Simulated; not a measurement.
C₃H₄AlF (SMILES CC#[C][AlH][F])

Input file:

```
basis:
  gaussian:
    orbitals: def2-TZVPD
crystal:
  periodic: [false, false, false]
  atoms:
    - {symbol: C, position_ang: [-0.317121, 0.360504, -1.813167]}
    - {symbol: C, position_ang: [-0.410027, 1.329415, -0.739061]}
    - {symbol: C, position_ang: [-0.494622, 2.151432, 0.170692]}
    - {symbol: Al, position_ang: [-0.580960, 3.408487, 1.578046]}
    - {symbol: F, position_ang: [-2.036053, 4.158248, 1.892064]}
    - {symbol: H, position_ang: [-0.930119, -0.528779, -1.593508]}
    - {symbol: H, position_ang: [-0.678407, 0.788828, -2.762251]}
    - {symbol: H, position_ang: [0.722268, 0.027005, -1.964101]}
    - {symbol: H, position_ang: [0.635215, 3.808337, 2.491468]}
hamiltonian:
  xc: {name: PBE0}
output: {forces: true, orbitals: {seedname: orbitals}}
```

Command:

```sh
dft run input.yaml --threads 2 --pin off --max-ram 4350MiB --events-out events.jsonl --progress --plain --runs-dir runs
```

Geometry: r2SCAN-D4/def2-SVP.

Method: isolated molecule in a Gaussian basis; Kohn-Sham density functional theory, functional PBE0.

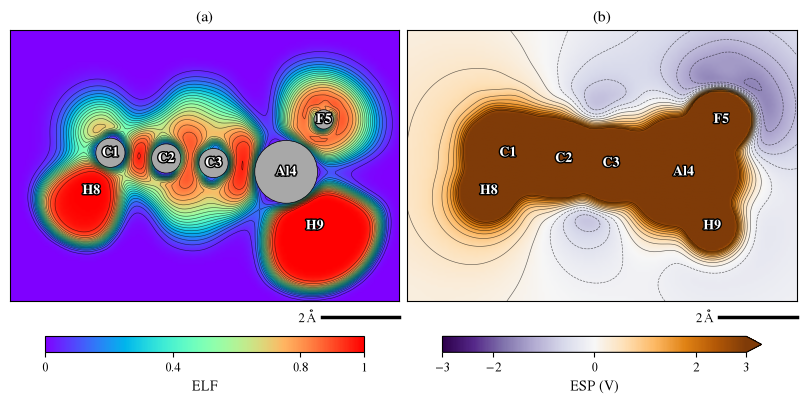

Figure 1. (a) ELF; (b) electrostatic potential on the plane of atoms C3, Al4 and H9. Grey discs cover the atomic cores in the ELF map.

Q: Interpret the plot.

A: Atoms in the plane: C, Al, F and H.
C–C (1.23 Å): the ELF peaks at about 0.85 between the atoms (a short, multiple covalent bond).
Al–F (1.67 Å): the ELF peaks at about 0.85 in the valence shell of F, 0.6 Å from its nucleus, and is about 0.35 at the midpoint.
C–Al (1.89 Å): the ELF peaks at about 0.95 between the atoms, as expected for a shared but strongly polarised pair.
C–H (1.10 Å): the ELF climbs to about 1 towards the hydrogen, as it does in any bond to H (an ordinary covalent bond to hydrogen).
Al–H (1.57 Å): the ELF climbs to about 1 towards the hydrogen.
The ELF also peaks beside F5, away from the bonds: lone-pair regions.
In this plane, outside the dense part of the molecule, the potential is most negative (−1.6 V) near F5.

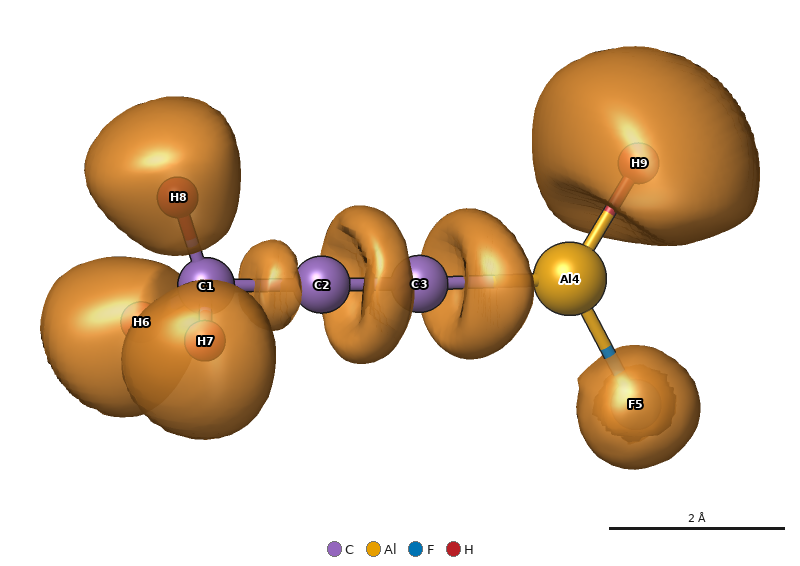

Figure 2. Isosurface of the electron localisation function at 0.8 (orange), seen at a tilt. Core shells and regions of very low density are left out.

Q: Describe the localisation domains.

A: At this value the surface marks out two regions between bonded C–C atoms (shared pairs), four regions around hydrogen nuclei, one lobe of the valence shell of C pointing towards Al (polar bonds) and one region wrapped around F (its valence shell).

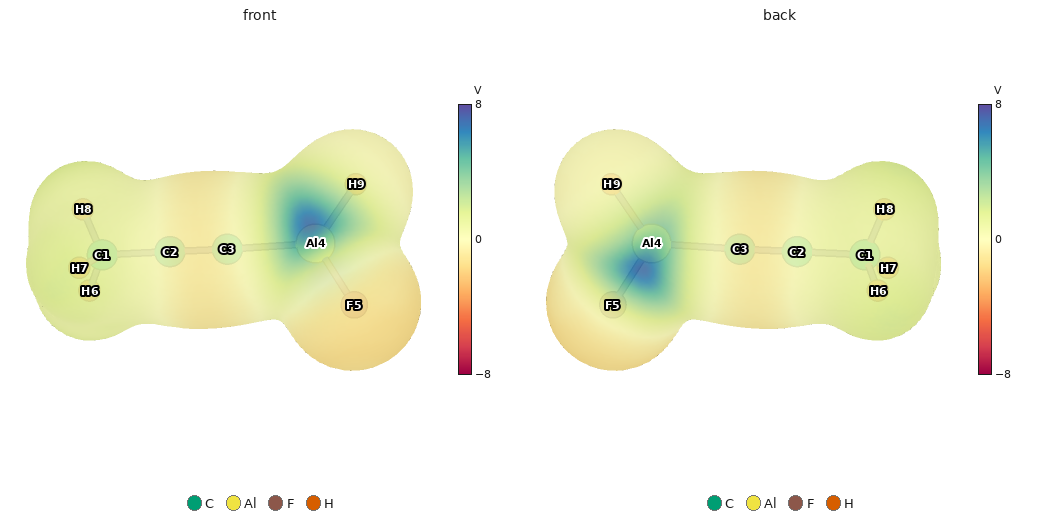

Figure 3. The molecular electrostatic potential painted on the density surface at 0.004 e/bohr³, seen from the front and from behind; red is negative and blue positive.

Q: Which sites attract a positive test charge, and which a negative one?

A: A positive charge is drawn to the negative regions and a negative charge to the positive ones. The most negative region (about −1.5 V) lies over F5, the most positive (about +6.4 V) over Al4.

Q: How polar is the molecule by this calculation?

A: Its dipole moment is 3.08 D.

Time and hardware: the run behind this (9 atoms in its input) took 6.9 s on 2 threads of Intel Xeon Platinum 8375C (Ice Lake). The host was shared, so the time is rough. The program was a development build.
